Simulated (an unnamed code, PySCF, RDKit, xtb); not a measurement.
**Solving C3H5Cl3, step by step**

Task: start from the formula C3H5Cl3, draw up candidate structures, narrow them down in stages, and characterise the one that lies lowest at 298.15 K.

The funnel: GFN2-xTB relaxations, single points with a density functional, relaxations at BLYP-D3(BJ)/def2-SVP, harmonic vibrations, and a last energy at a higher level. All values are calculated.

4 further runs of the same task are left out: 4 set aside as unsound or not needed.

## Step 1: Candidates

A program enumerates the bonding patterns with one Lewis structure each (two rings at most, one unusual centre or charged pair), with their diastereomers. O–O, O–halogen and N–halogen bonds and N–N–N chains are not drawn. That gives 5 candidates.

| label | SMILES | spin |
| --- | --- | --- |
| c102 | ClCC(Cl)CCl | singlet |
| c341 | C[C@H](Cl)C(Cl)Cl | singlet |
| c552 | CC(Cl)(Cl)CCl | singlet |
| c858 | CCC(Cl)(Cl)Cl | singlet |
| c979 | ClCCC(Cl)Cl | singlet |

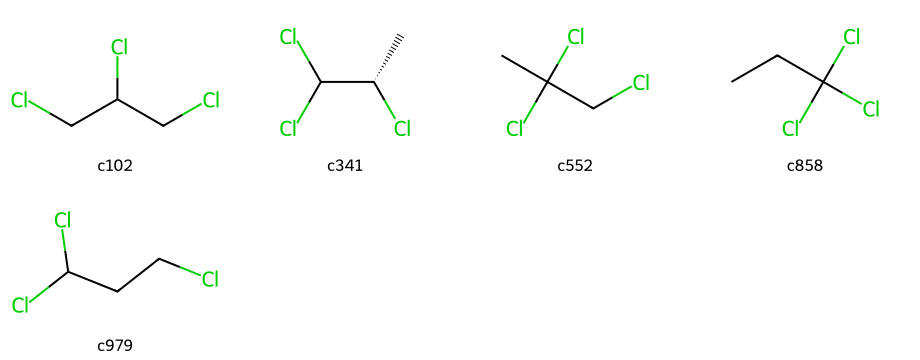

Structural formulas of the candidates.

Candidates are built by distance geometry, with a force field where one applies, in up to four conformers (letters a to d). 10 starts with atoms placed at random are added, to find patterns that the rules miss.

## Step 2: First filter: tight binding

All 24 starts are relaxed the same way. One of them, c323 (atoms placed at random), in full:

File start.xyz:

```xyz
11
c323
C      1.998810     1.394940     0.283650
C      1.063290    -0.433810    -0.048530
C      0.772420     0.549690    -2.358920
Cl    -0.962450     0.480570     0.709130
Cl    -0.313280    -1.141100    -0.836210
Cl    -1.342310     0.220740    -2.109430
H     -0.835540    -0.816300     1.704100
H      1.926010    -0.321780     0.254650
H      0.796440    -0.331700     0.900040
H     -0.299600     1.174480     1.422150
H      1.061700     1.040000     1.042600
```

Started as:

```console
$ xtb start.xyz --gfn 2 --opt
```

Output, shortened:

```text
* xtb version 6.7.1
[...]
          :  # basis functions                  47          :
[...]
          :  # electrons                        38          :
[...]
          :  Hamiltonian                  GFN2-xTB          :
[...]
          :  net charge                          0          :
          :  unpaired electrons                  0          :
[...]
   *** convergence criteria satisfied after 46 iterations ***
[...]
   *** GEOMETRY OPTIMIZATION CONVERGED AFTER 72 ITERATIONS ***
[...]
   *** convergence criteria satisfied after 3 iterations ***
[...]
         ::                     SUMMARY                     ::
         :::::::::::::::::::::::::::::::::::::::::::::::::::::
         :: total energy             -22.438459435122 Eh    ::
         :: gradient norm              0.000430699167 Eh/a0 ::
         :: HOMO-LUMO gap              2.750848571792 eV    ::
         ::.................................................::
         :: SCC energy               -22.596136433236 Eh    ::
         :: -> isotropic ES            0.014974296793 Eh    ::
         :: -> anisotropic ES          0.001799307456 Eh    ::
         :: -> anisotropic XC          0.009250836377 Eh    ::
         :: -> dispersion             -0.009072916339 Eh    ::
         :: repulsion energy           0.157676998115 Eh    ::
         :: add. restraining           0.000000000000 Eh    ::
         :: total charge               0.000000000000 e     ::
         :::::::::::::::::::::::::::::::::::::::::::::::::::::
[...]
        19        2.0000           -0.3759471             -10.2300 (HOMO)
        20                         -0.2748553              -7.4792 (LUMO)
[...]
          | TOTAL ENERGY              -22.438459435122 Eh   |
          | GRADIENT NORM               0.000430699167 Eh/α |
          | HOMO-LUMO GAP               2.750848571792 eV   |
           -------------------------------------------------
[...]
```

## Step 3: What the search left

24 of the 24 relaxations converged. 24 distinct structures remain, the lowest 22 here:

```csv
label,start,SMILES after,spin,energy (kcal/mol),note
c552a,drawn,CC(Cl)(Cl)CCl,singlet,0.0,
c858a,drawn,CCC(Cl)(Cl)Cl,singlet,1.0,
c552b,drawn,CC(Cl)(Cl)CCl,singlet,1.6,
c341a,drawn,C[C@H](Cl)C(Cl)Cl,singlet,2.5,
c341b,drawn,C[C@H](Cl)C(Cl)Cl,singlet,2.6,
c979a,drawn,ClCCC(Cl)Cl,singlet,3.1,
c979b,drawn,ClCCC(Cl)Cl,singlet,3.8,
c341c,drawn,C[C@H](Cl)C(Cl)Cl,singlet,3.9,
c102a,drawn,ClCC(Cl)CCl,singlet,4.1,
c979c,drawn,ClCCC(Cl)Cl,singlet,4.3,
c102b,drawn,ClCC(Cl)CCl,singlet,4.4,
c979d,drawn,ClCCC(Cl)Cl,singlet,5.4,
c102c,drawn,ClCC(Cl)CCl,singlet,5.8,
c102d,drawn,ClCC(Cl)CCl,singlet,6.7,
c052,random,[ClH].[Cl][CH2][C]1[CH2][Cl]1 ‡,singlet,84.5,fell apart
c433,random,Cl.Cl.[CH2-][CH+][C]Cl,singlet,102.2,fell apart
c394,random,[Cl][CH]([Cl])[CH]1[CH][Cl]1.[H][H] ‡,singlet,111.7,fell apart
c323,random,[ClH].[Cl][C]1[CH][CH][Cl]1.[H][H] ‡,singlet,119.5,fell apart
c149,random,[CH3][CH]1[CH][Cl]1.[Cl].[Cl] ‡,singlet,124.0,fell apart
c458,random,C=[C-]Cl.Cl.[CH2+]Cl,singlet,133.2,fell apart
c982,random,[CH][CH].[ClH].[Cl][CH][ClH] ‡,singlet,138.6,fell apart
c696,random,[CH3][Cl][CH][Cl][CH][Cl] ‡,singlet,146.3,
```

‡ marks the bonded skeleton alone, with all bonds drawn single: no Lewis structure was assigned that passes a check against the bond lengths.

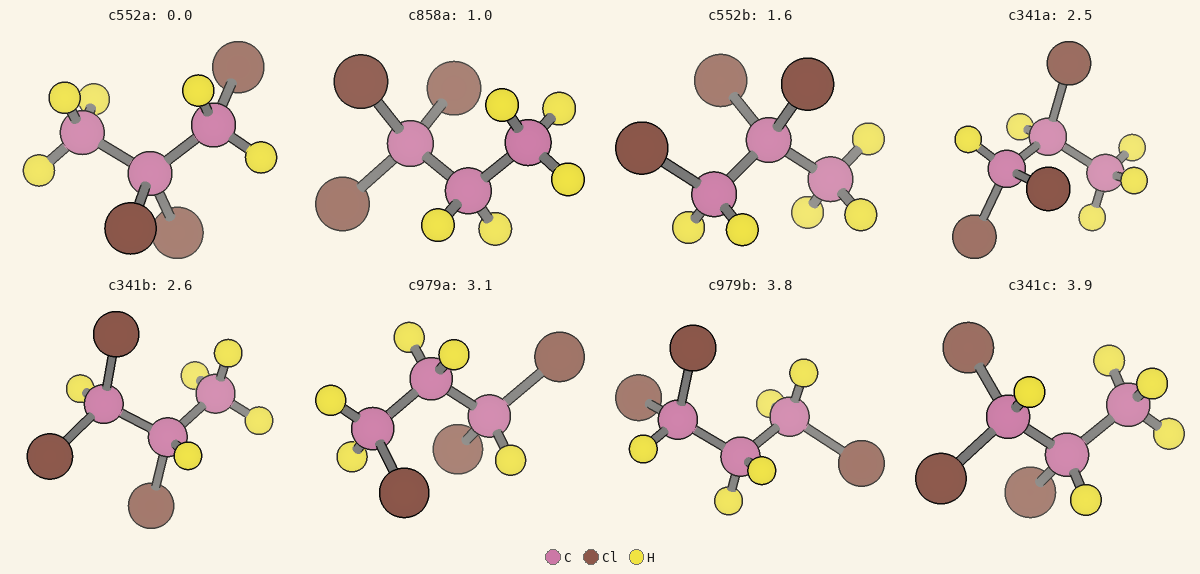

The 8 lowest minima that did not fall apart, with their GFN2-xTB energies in kcal/mol.

## Step 4: Screening with a density functional

A choice of the minima (the low ones first, few conformers of a pattern, up to a cap) and the lowest that fell apart get a single point at r2SCAN-D4/def2-SVP on the tight-binding geometry, and one at HF/STO-3G for comparison. The lowest singlets are also tried as triplets at the same geometry (label ending in t). Within 40 kcal/mol but not screened, among others: c341c, c979c, c979d, c102c, c102d. The first, c552a:

File input.yaml:

```yaml
crystal:
  periodic: [false, false, false]
  atoms:
    - {symbol: C, position_ang: [-0.495746, -1.321151, -2.049418]}
    - {symbol: C, position_ang: [-1.026494, -1.073967, -0.654032]}
    - {symbol: C, position_ang: [0.042701, -1.065100, 0.426621]}
    - {symbol: Cl, position_ang: [-2.264027, -2.296799, -0.251168]}
    - {symbol: Cl, position_ang: [-1.812951, 0.539723, -0.594459]}
    - {symbol: Cl, position_ang: [0.908994, -2.617453, 0.471448]}
    - {symbol: H, position_ang: [-1.308178, -1.291871, -2.771437]}
    - {symbol: H, position_ang: [0.234253, -0.557074, -2.306151]}
    - {symbol: H, position_ang: [-0.020986, -2.299251, -2.090618]}
    - {symbol: H, position_ang: [-0.400987, -0.909191, 1.410508]}
    - {symbol: H, position_ang: [0.775581, -0.284147, 0.219694]}
basis:
  gaussian:
    orbitals: def2-SVP
hamiltonian:
  xc: {name: r2SCAN}
  dispersion: d4
scf:
  lower_state_search: off
```

Started as:

```console
$ dft run input.yaml --threads 2 --pin off --max-ram 4350MiB --events-out events.jsonl --progress --plain --runs-dir runs
```

Output, shortened:

```text
Warning: RAYON_NUM_THREADS=2 ignored (pool sized by the plan → 2); use --threads N
Functional definition: r2SCAN
  name "r2SCAN"
[...]
1349 factors; their error is unknown
[...]
mean field -40742.37186258 eV, -1497.2545497782 hartree, gradient 6.0e-6 eV, S^2 0.000000; 0 other end points of the search recorded, 0 dependent functions left out
reference -40742.37187036 eV, -1497.2545500641 hartree; 37, 37 occupied and 84, 84 virtual orbitals, 1349 factors
Total energy: -40742.45744179 eV, -1497.2576947562 hartree
Checks for a lower state left out: stability, starts, cluster_reference, orbital_swaps, neighbouring_geometries, increment
```

Run time: 4.5 s. Hardware: 2 threads of Intel Xeon at 2.50GHz (Skylake/Cascade Lake), shared host.

Relative energies in kcal/mol, each column from its lowest structure that stays in one piece:

| label | SMILES | spin | GFN2-xTB | HF/STO-3G | r2SCAN-D4/def2-SVP |
| --- | --- | --- | --- | --- | --- |
| c552a | CC(Cl)(Cl)CCl | singlet | 0.0 | 2.6 | 0.0 |
| c102a | ClCC(Cl)CCl | singlet | 4.1 | 0.0 | 0.7 |
| c341a | C[C@H](Cl)C(Cl)Cl | singlet | 2.5 | 3.6 | 1.2 |
| c979a | ClCCC(Cl)Cl | singlet | 3.1 | 1.2 | 1.8 |
| c102b | ClCC(Cl)CCl | singlet | 4.4 | 0.2 | 1.9 |
| c552b | CC(Cl)(Cl)CCl | singlet | 1.6 | 4.2 | 2.1 |
| c341b | C[C@H](Cl)C(Cl)Cl | singlet | 2.6 | 4.1 | 2.6 |
| c979b | ClCCC(Cl)Cl | singlet | 3.8 | 1.8 | 3.0 |
| c858a | CCC(Cl)(Cl)Cl | singlet | 1.0 | 8.8 | 4.9 |
| c052 | [ClH].[Cl][CH2][C]1[CH2][Cl]1 ‡ | singlet | 84.5 | 137.2 | 99.3 |
| c552at | CC(Cl)(Cl)CCl | triplet | – | – | 146.6 |
| c341at | C[C@H](Cl)C(Cl)Cl | triplet | – | – | 150.4 |
| c102at | ClCC(Cl)CCl | triplet | – | – | 150.7 |

‡ marks the bonded skeleton alone, with all bonds drawn single: no Lewis structure was assigned that passes a check against the bond lengths.

## Step 5: Relaxing the best candidates

6 candidates are relaxed at BLYP-D3(BJ)/def2-SVP (chosen among the lowest in one piece). The first, c552a:

input.yaml, as its differences from that of step 4:

```diff
@@ -17,6 +17,8 @@
     orbitals: def2-SVP
-hamiltonian:
-  xc: {name: r2SCAN}
-  dispersion: d4
+relax:
+  f_tol: 0.003
 scf:
   lower_state_search: off
+hamiltonian:
+  xc: {name: BLYP}
+  dispersion: d3bj
```

Started as:

```console
$ dft run input.yaml --threads 2 --pin off --max-ram 4350MiB --events-out events.jsonl --progress --plain --runs-dir runs
```

Output, shortened:

```text
Warning: RAYON_NUM_THREADS=2 ignored (pool sized by the plan → 2); use --threads N
[...]
Functional definition: BLYP
  name "BLYP"
[...]
1349 factors; their error is unknown
[...]
mean field -40744.01980411 eV, -1497.3151105127 hartree, gradient 7.0e-6 eV, S^2 0.000000; 0 other end points of the search recorded, 0 dependent functions left out
[...]
reference -40744.02013410 eV, -1497.3151226394 hartree; 37, 37 occupied and 84, 84 virtual orbitals, 1349 factors
[...]
Atom 7 at     0.246760    -0.555766    -2.330609 Å, force     0.000554     0.000223     0.000842 eV/Å
Atom 8 at    -0.030627    -2.325284    -2.117703 Å, force     0.000328    -0.000400    -0.000069 eV/Å
Atom 9 at    -0.425714    -0.914173     1.426493 Å, force     0.000324    -0.000201    -0.000371 eV/Å
Atom 10 at     0.766482    -0.260656     0.236861 Å, force    -0.000789    -0.000072    -0.001363 eV/Å
Dipole moment:     0.186826     0.169669    -0.132550 e Å
Checks for a lower state left out: stability, starts, cluster_reference, orbital_swaps, neighbouring_geometries, increment
```

It took 19 s on 2 threads of Intel Xeon at 2.50GHz (Skylake/Cascade Lake), shared host.

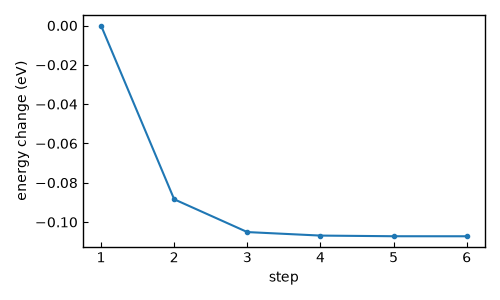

Energy along the run, all evaluated steps.

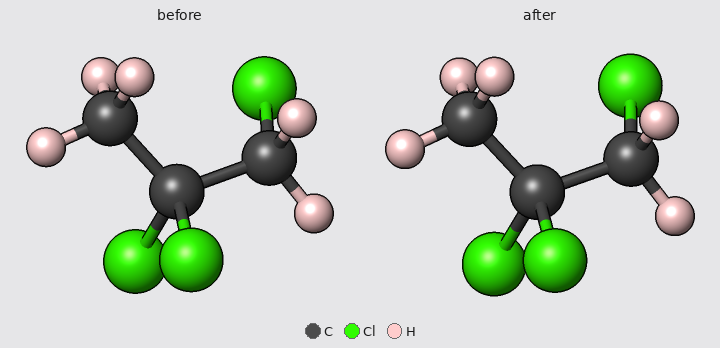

Before and after, at one scale.

After the run. Bond lengths: C1–C2 1.525 Å, C2–C3 1.537 Å, C2–Cl4 1.827 Å, C2–Cl5 1.847 Å, C3–Cl6 1.819 Å, C1–H7 1.104 Å, C1–H8 1.108 Å, C1–H9 1.106 Å, C3–H10 1.103 Å, C3–H11 1.105 Å. Some angles: C1–C2–C3 115.3°, C1–C2–Cl4 109.5°, C1–C2–Cl5 109.1°, C3–C2–Cl4 109.5°, C3–C2–Cl5 104.6°, Cl4–C2–Cl5 108.6°, C2–C3–Cl6 112.7°, C2–C1–H7 110.1°, C2–C1–H8 109.7°, C2–C1–H9 109.2°.

## Step 6: The relaxed candidates

```csv
label,spin,r2SCAN-D4/def2-SVP (kcal/mol),"BLYP-D3(BJ)/def2-SVP, relaxed (kcal/mol)",time
c552a,singlet,0.0,0.0,19 s
c102a,singlet,0.7,0.2,23 s
c341a,singlet,1.2,0.7,19 s
c979a,singlet,1.8,1.2,19 s
c102b,singlet,1.9,1.7,23 s
c552b,singlet,2.1,2.2,23 s
```

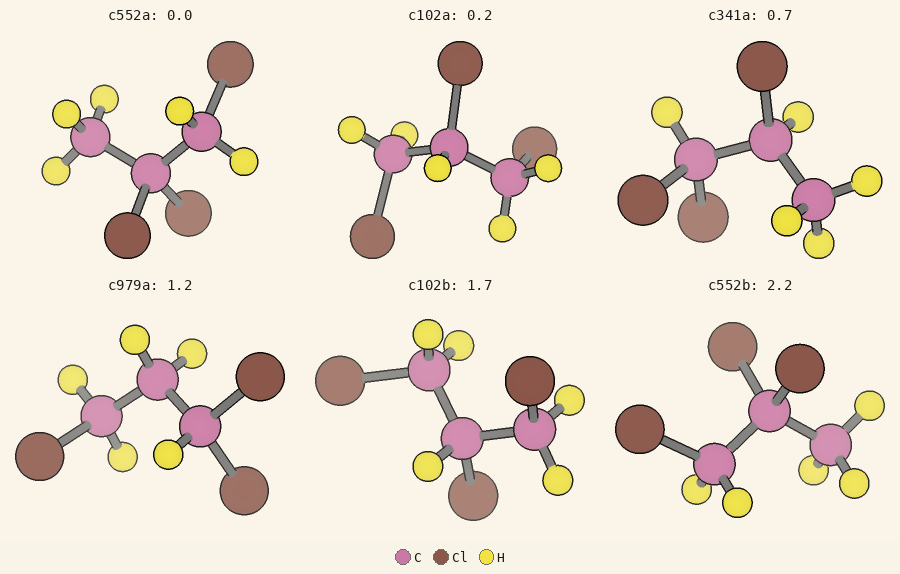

The relaxed structures, with energies at BLYP-D3(BJ)/def2-SVP in kcal/mol.

## Step 7: Are they minima? Harmonic frequencies

The lowest few in one piece go on as finalists (c102b, c552b drop out). Harmonic vibrations at BLYP-D3(BJ)/def2-SVP test each finalist and give the zero-point energy and the thermal terms. The first, c552a:

File input.yaml:

```yaml
basis:
  gaussian: {orbitals: def2-SVP}
crystal:
  periodic: [false, false, false]
  atoms:
    - {symbol: C, position_ang: [-0.504610, -1.327281, -2.071941]}
    - {symbol: C, position_ang: [-1.025398, -1.083523, -0.659702]}
    - {symbol: C, position_ang: [0.045792, -1.072637, 0.442077]}
    - {symbol: Cl, position_ang: [-2.302859, -2.326166, -0.257707]}
    - {symbol: Cl, position_ang: [-1.790405, 0.595985, -0.579962]}
    - {symbol: Cl, position_ang: [0.988762, -2.626322, 0.520453]}
    - {symbol: H, position_ang: [-1.336025, -1.280458, -2.797271]}
    - {symbol: H, position_ang: [0.246760, -0.555766, -2.330609]}
    - {symbol: H, position_ang: [-0.030627, -2.325284, -2.117703]}
    - {symbol: H, position_ang: [-0.425714, -0.914173, 1.426493]}
    - {symbol: H, position_ang: [0.766482, -0.260656, 0.236861]}
hamiltonian: {xc: {name: BLYP}, dispersion: d3bj}
scf: {lower_state_search: off}
phonons: {}
```

Started as:

```console
$ dft run input.yaml --threads 2 --pin off --max-ram 4350MiB --events-out events.jsonl --progress --plain --runs-dir runs
```

Output, shortened:

```text
Warning: RAYON_NUM_THREADS=2 ignored (pool sized by the plan → 2); use --threads N
[... 2 set-up lines as earlier in the session ...]
[...]
1349 factors; their error is unknown
[...]
mean field -40744.14630014 eV, -1497.3197591558 hartree, gradient 8.5e-6 eV, S^2 0.000000; 0 other end points of the search recorded, 0 dependent functions left out
[...]
reference -40744.14663442 eV, -1497.3197714404 hartree; 37, 37 occupied and 84, 84 virtual orbitals, 1349 factors
[...]
Atom 10 at     0.766482    -0.260656     0.236861 Å, force    -0.000746    -0.000102    -0.001404 eV/Å
Dipole moment:     0.186825     0.169670    -0.132553 e Å
Vibrations: 108.54 172.62 232.34 275.77 280.22 328.10 351.39 388.51 559.91 630.09 715.20 863.44 893.11 1032.61 1044.80 1155.97 1199.02 1244.67 1353.03 1400.13 1416.92 1420.23 2978.47 3020.37 3064.96 3086.05 3096.52 cm⁻¹, zero-point energy 2.003151 eV
Checks for a lower state left out: stability, starts, cluster_reference, orbital_swaps, neighbouring_geometries, increment
```

It took 2.9 min on 2 threads of Intel Xeon at 2.50GHz (Skylake/Cascade Lake), shared host.

## Step 8: Zero-point energy and free-energy terms

At 298.15 K and 1 atm, ideal gas, rigid rotor and harmonic oscillator:

| label | SMILES | spin | point group | lowest mode (cm⁻¹) | zero-point (kcal/mol) | G − E (kcal/mol) |
| --- | --- | --- | --- | --- | --- | --- |
| c552a | CC(Cl)(Cl)CCl | singlet | C1 | 109 | 46.2 | 25.4 |
| c102a | ClCC(Cl)CCl | singlet | C1 | 67 | 47.0 | 25.8 |
| c341a | C[C@H](Cl)C(Cl)Cl | singlet | C1 | 84 | 46.5 | 25.5 |
| c979a | ClCCC(Cl)Cl | singlet | C1 | 57 | 46.9 | 25.6 |

Chiral structures get −RT ln 2 for their mirror image.

## Step 9: The final energy

Single points at CCSD(T)/def2-SVP + MP2/def2-TZVPP - MP2/def2-SVP on the refined geometries decide the order.

c552a, CCSD(T)/def2-SVP:

input.yaml, as its differences from that of step 7:

```diff
@@ -1,3 +1 @@
-basis:
-  gaussian: {orbitals: def2-SVP}
 crystal:
@@ -16,4 +14,4 @@
     - {symbol: H, position_ang: [0.766482, -0.260656, 0.236861]}
-hamiltonian: {xc: {name: BLYP}, dispersion: d3bj}
-scf: {lower_state_search: off}
-phonons: {}
+basis:
+  gaussian: {orbitals: def2-SVP}
+correlation: {method: ccsd_t, frozen_orbitals: {H: 0, C: 1, Cl: 5}}
```

Started as:

```console
$ dft run input.yaml --threads 2 --pin off --max-ram 4350MiB --events-out events.jsonl --progress --plain --runs-dir runs
```

Output, shortened:

```text
Warning: RAYON_NUM_THREADS=2 ignored (pool sized by the plan → 2); use --threads N
Functional definition: HF
  name "HF"
[...]
1180 factors; integrals over basis functions are off by at most 1.2e-3 eV
[...]
mean field -40666.94164328 eV, -1494.4825403475 hartree, gradient 2.4e-6 eV, S^2 0.000000; 0 other end points of the search recorded, 0 dependent functions left out
18 core orbitals not correlated: weight in the atoms' cores, before any rotation towards them, 1.000 or more for the frozen orbitals, at most 0.000 for the correlated occupied ones
reference -40666.94164328 eV, -1494.4825403475 hartree; 19, 19 occupied and 84, 84 virtual orbitals, 1180 factors
second order -22.69522933 eV of doubles, -0.00000000 eV of singles
cycle   1  -23.75081030 eV  change    -1.1e0 eV  update   1.0e-1
[...]
cycle   8  -24.42888957 eV  change   -1.5e-5 eV  update   3.8e-5
perturbative correction -0.72361777 eV, -0.0265924627 hartree
Total energy: -40692.09415062 eV, -1495.4068779432 hartree
```

Wall time 27 s (2 threads of Intel Xeon at 2.50GHz (Skylake/Cascade Lake), shared host); peak memory 0.66 GiB.

## Step 10: c552a at MP2/def2-TZVPP

input.yaml, as its differences from that of step 9:

```diff
@@ -15,3 +15,6 @@
 basis:
-  gaussian: {orbitals: def2-SVP}
-correlation: {method: ccsd_t, frozen_orbitals: {H: 0, C: 1, Cl: 5}}
+  gaussian:
+    orbitals: def2-TZVPP
+correlation:
+  method: mp2
+  frozen_orbitals: {H: 0, C: 1, Cl: 5}
```

Started as:

```console
$ dft run input.yaml --threads 2 --pin off --max-ram 4350MiB --events-out events.jsonl --progress --plain --runs-dir runs
```

Output, shortened:

```text
Warning: RAYON_NUM_THREADS=2 ignored (pool sized by the plan → 2); use --threads N
[... 2 set-up lines as earlier in the session ...]
[...]
1711 factors; integrals over basis functions are off by at most 1.1e-3 eV
[...]
mean field -40683.38555689 eV, -1495.0868430267 hartree, gradient 1.4e-6 eV, S^2 0.000000; 0 other end points of the search recorded, 0 dependent functions left out
18 core orbitals not correlated: weight in the atoms' cores, before any rotation towards them, 1.000 or more for the frozen orbitals, at most 0.000 for the correlated occupied ones
reference -40683.38555689 eV, -1495.0868430267 hartree; 19, 19 occupied and 252, 252 virtual orbitals, 1711 factors
second order -29.71235543 eV of doubles, -0.00000000 eV of singles
Total energy: -40713.09791233 eV, -1496.1787519491 hartree
```

Run time: 24 s. Hardware: 2 threads of Intel Xeon at 2.50GHz (Skylake/Cascade Lake), shared host; peak memory 0.88 GiB.

## Step 11: c102a at CCSD(T)/def2-SVP

File input.yaml:

```yaml
crystal:
  periodic: [false, false, false]
  atoms:
    - {symbol: C, position_ang: [0.950954, 0.947533, 0.279679]}
    - {symbol: C, position_ang: [0.861017, -0.421629, 0.955266]}
    - {symbol: C, position_ang: [-0.049585, -1.434944, 0.264297]}
    - {symbol: Cl, position_ang: [-0.685306, 1.764056, 0.283887]}
    - {symbol: Cl, position_ang: [2.574721, -1.069496, 1.089649]}
    - {symbol: Cl, position_ang: [0.397205, -1.730533, -1.474666]}
    - {symbol: H, position_ang: [1.268499, 0.840894, -0.772028]}
    - {symbol: H, position_ang: [1.648271, 1.605558, 0.824802]}
    - {symbol: H, position_ang: [0.503088, -0.303196, 1.996776]}
    - {symbol: H, position_ang: [-1.084513, -1.046368, 0.269540]}
    - {symbol: H, position_ang: [-0.009254, -2.407831, 0.784108]}
basis:
  gaussian:
    orbitals: def2-SVP
correlation:
  method: ccsd_t
  frozen_orbitals: {H: 0, C: 1, Cl: 5}
```

Started as:

```console
$ dft run input.yaml --threads 2 --pin off --max-ram 4350MiB --events-out events.jsonl --progress --plain --runs-dir runs
```

Output, shortened:

```text
Warning: RAYON_NUM_THREADS=2 ignored (pool sized by the plan → 2); use --threads N
[... 2 set-up lines as earlier in the session ...]
[...]
1181 factors; integrals over basis functions are off by at most 1.2e-3 eV
[...]
mean field -40667.08611325 eV, -1494.4878495208 hartree, gradient 2.3e-6 eV, S^2 0.000000; 0 other end points of the search recorded, 0 dependent functions left out
18 core orbitals not correlated: weight in the atoms' cores, before any rotation towards them, 1.000 or more for the frozen orbitals, at most 0.000 for the correlated occupied ones
reference -40667.08611325 eV, -1494.4878495208 hartree; 19, 19 occupied and 84, 84 virtual orbitals, 1181 factors
second order -22.48899317 eV of doubles, -0.00000000 eV of singles
cycle   1  -23.62970594 eV  change    -1.1e0 eV  update   9.7e-2
[...]
cycle   8  -24.28781315 eV  change   -1.3e-5 eV  update   2.8e-5
perturbative correction -0.69570013 eV, -0.0255665084 hartree
Total energy: -40692.06962653 eV, -1495.4059766995 hartree
```

Run time: 27 s. Hardware: 2 threads of Intel Xeon at 2.50GHz (Skylake/Cascade Lake), shared host; peak memory 0.66 GiB.

(Continued in part 2 of 2.)
